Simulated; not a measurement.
# Nb3Br2: one candidate structure

Where does Nb3Br2 go from the start given, anti-corundum type (R-3c, No. 167)?

Method: DFT PBE, scalar-relativistic, plane waves, PAW.

1 further run of the same task is left out (set aside as unsound or not needed).

**1. The starting structure**

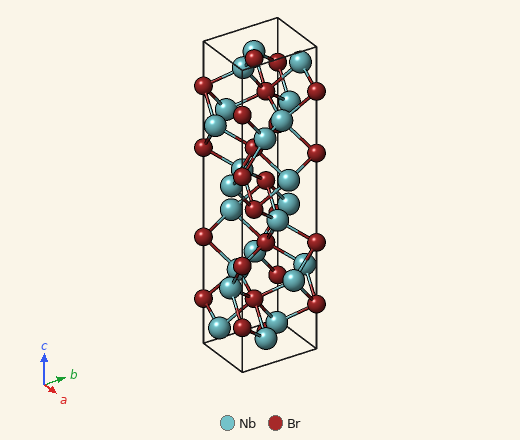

Start, viewed slightly off an axis; niobium teal, bromine red. The cell drawn here is the conventional one.

Coordinates:

```cif
data_structure
_symmetry_space_group_name_H-M 'R-3c:H'
_symmetry_Int_Tables_number 167
_cell_length_a 6.5120
_cell_length_b 6.5120
_cell_length_c 17.7793
_cell_angle_alpha 90.000
_cell_angle_beta 90.000
_cell_angle_gamma 120.000
_cell_volume 652.95
loop_
_atom_site_label
_atom_site_type_symbol
_atom_site_symmetry_multiplicity
_atom_site_Wyckoff_symbol
_atom_site_fract_x
_atom_site_fract_y
_atom_site_fract_z
_atom_site_occupancy
Nb1 Nb 18 e 0.30625 0.00000 0.25000 1
Br1 Br 12 c 0.00000 0.00000 0.35218 1
```

**2. Quick check of gap, pressure and forces**

input.yaml

```yaml
crystal:
  lattice:
    - [3.2560131125, 1.879860047, 5.9264328222]
    - [-3.2560131125, 1.879860047, 5.9264328222]
    - [0.0, -3.7597200941, 5.9264328222]
  atoms:
    - { symbol: Nb, position: [0.05625, 0.44375, 0.75] }
    - { symbol: Nb, position: [0.75, 0.05625, 0.44375] }
    - { symbol: Nb, position: [0.44375, 0.75, 0.05625] }
    - { symbol: Nb, position: [0.94375, 0.55625, 0.25] }
    - { symbol: Nb, position: [0.25, 0.94375, 0.55625] }
    - { symbol: Nb, position: [0.55625, 0.25, 0.94375] }
    - { symbol: Br, position: [0.85218, 0.85218, 0.85218] }
    - { symbol: Br, position: [0.64782, 0.64782, 0.64782] }
    - { symbol: Br, position: [0.14782, 0.14782, 0.14782] }
    - { symbol: Br, position: [0.35218, 0.35218, 0.35218] }
basis:
  ecutwfc: 420
kpoints:
  mp_grid: { grid: [3, 3, 3] }
hamiltonian:
  xc: pbe
scf:
  occupations: { method: gaussian, width: 0.1 }
  lower_state_search: "off"
output:
  forces: true
  stress: true
  eigenvalues: true
```

The run is started by

```sh
> dft run input.yaml --threads 1 --pin off --max-ram 2560MiB --backend cpu --events-out ev --progress --plain --runs-dir out
```

What it wrote (excerpt; [...] marks lines left out):

```text
Warning: RAYON_NUM_THREADS=1 ignored (pool sized by the plan → 1); use --threads N
[...]
Pseudopotentials: kind: paw
Pseudopotential: Nb, paw, valence charge 13, recommended cutoff 420 eV (normal), Nb.paw
Pseudopotential: Br, paw, valence charge 7, recommended cutoff 420 eV (normal), Br.paw
Functional definition: PBE
[...]
Crystal: 10 atoms, lattice volume = 217.649 Å³
Basis set: ecut = 420 eV, 4219 PW (Γ), exchange–correlation on 96×96×96 points (8 copies of the dense FFT grid, shifted against one another)
Bands: 64, of which v1, the nominal top of the filled ones, is band 53 counted from 1 (52 counted from 0)
Symmetry: 12 space group operations
Space group: R-3c (ITA 167), of the structure as read, at distance tolerance 6.0e-5 Å
[...]
Entropy (-TS):   -0.070815 eV (-7.081 meV/atom)
Fermi energy:    13.125994 eV
[...]
--- Forces (eV/Å), atoms counted from 1 ---
  atom   1  Nb    -0.44785079     0.00000000     0.00000000
  atom   2  Nb     0.22392539    -0.38785016    -0.00000000
  atom   3  Nb     0.22392539     0.38785016     0.00000000
  atom   4  Nb     0.44785079     0.00000000     0.00000000
  atom   5  Nb    -0.22392539     0.38785016     0.00000000
  atom   6  Nb    -0.22392539    -0.38785016    -0.00000000
  atom   7  Br     0.00000000    -0.00000000     0.10616091
  atom   8  Br     0.00000000     0.00000000    -0.10616091
[...]
--- Stress (GPa, compression-positive) ---
       -4.813601       0.000000       0.000000
        0.000000      -4.813601       0.000000
        0.000000       0.000000      -7.050533
  P = ⅓ Tr σ = -5.5592 GPa (-55.592 kbar)
--- Band table (eV; the first three rows and the last of 6) ---
[...]
```

Run time: 6.3 s. Hardware: 1 thread of Arm Neoverse V1, shared host; peak memory 0.46 GiB.

From the probe: pressure -5.6 GPa, largest force 0.45 eV/Å, gap on this mesh none (metal). With stress or forces this large, a rough relaxation on a coarse mesh goes ahead of the careful one.

[end of part 1 of 4]
